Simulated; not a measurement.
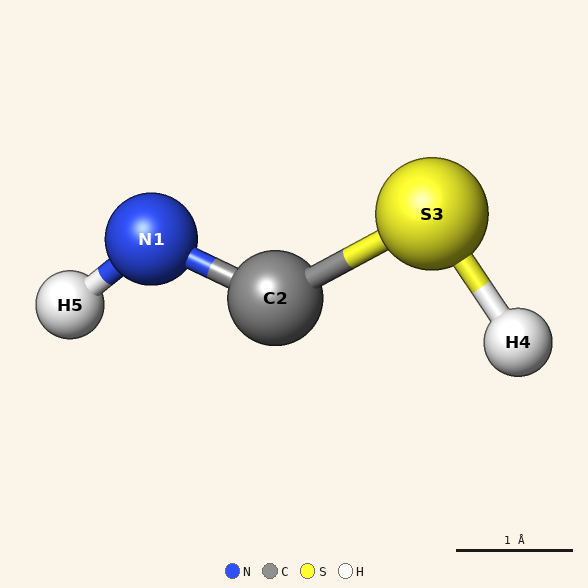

Orthographic view with a scale bar. The species is neutral and a spin doublet. The computed structure is the end point of a PBE0-D4/def2-TZVP optimisation. No frequency run is at hand to confirm it as a minimum.

Reconstruct the coordinates (Å) as seen: x to the right, y up, z towards the viewer, origin at the mean of the atomic positions.

```xyz
5
CH2NS
N   -1.20   0.35  -0.40
C   -0.12  -0.16  -0.10
S    1.24   0.57   0.68
H    1.98  -0.54   0.68
H   -1.90  -0.22  -0.86
```

Time and hardware: the PBE0-D4/def2-TZVP run behind this (5 atoms in its input) took 17 s (wall time) on 2 threads of Intel Xeon Platinum 8488C. The host was shared, and the program was a development build.
